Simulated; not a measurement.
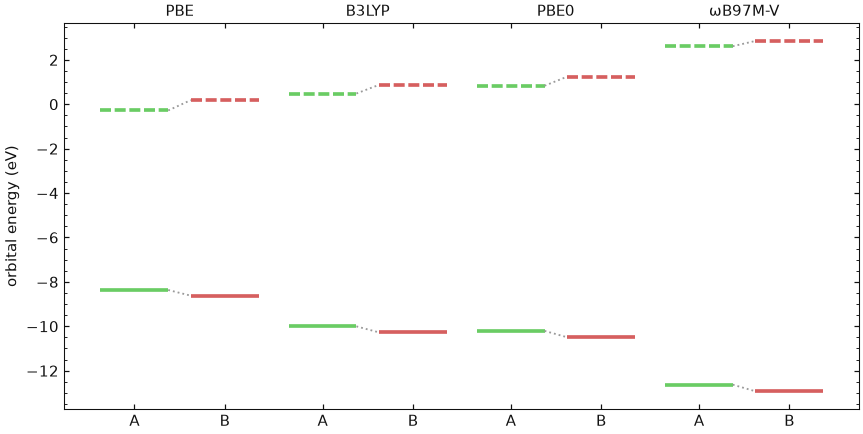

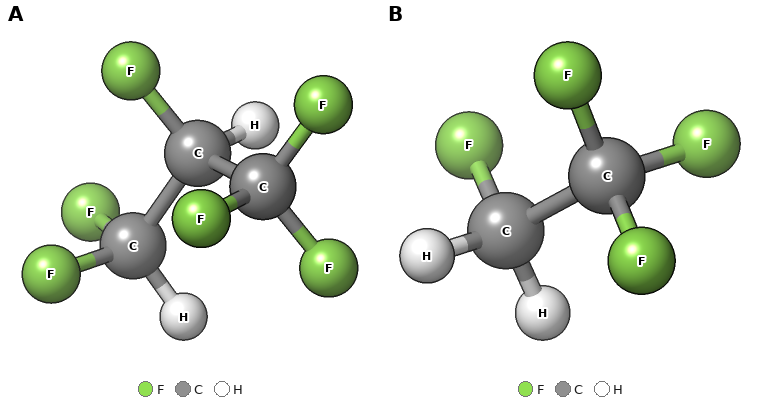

One change: A, C₃H₂F₆ (SMILES FC(F)[C@@H](F)C(F)(F)F), becomes B, C₂H₂F₄ (SMILES FCC(F)(F)F). CHF₂ (bound through C) on C is replaced by H. HOMO (solid) and LUMO (dashed) computed in def2-TZVPP at PBE0-D4/def2-TZVP geometries, both minima by their frequencies, gas phase. Empty levels above zero depend strongly on the basis.

What does the change do to HOMO and LUMO?

Answer. PBE: the HOMO falls by 0.26 eV, the LUMO rises by 0.46 eV, and the separation goes from 8.09 to 8.81 eV. B3LYP: the HOMO falls by 0.27 eV, the LUMO rises by 0.39 eV, and the separation goes from 10.49 to 11.15 eV. PBE0: the HOMO falls by 0.29 eV, the LUMO rises by 0.41 eV, and the separation goes from 11.04 to 11.74 eV. ωB97M-V: the HOMO falls by 0.30 eV, the LUMO rises by 0.24 eV, and the separation goes from 15.24 to 15.78 eV.

Do the functionals agree on the effect?

Answer. They agree on the direction for both levels; the HOMO shift lies between −0.30 and −0.26 eV and the LUMO shift between 0.24 and 0.46 eV, while the separations themselves differ by up to 7.2 eV between functionals.

Note: one conformer of each flexible molecule.
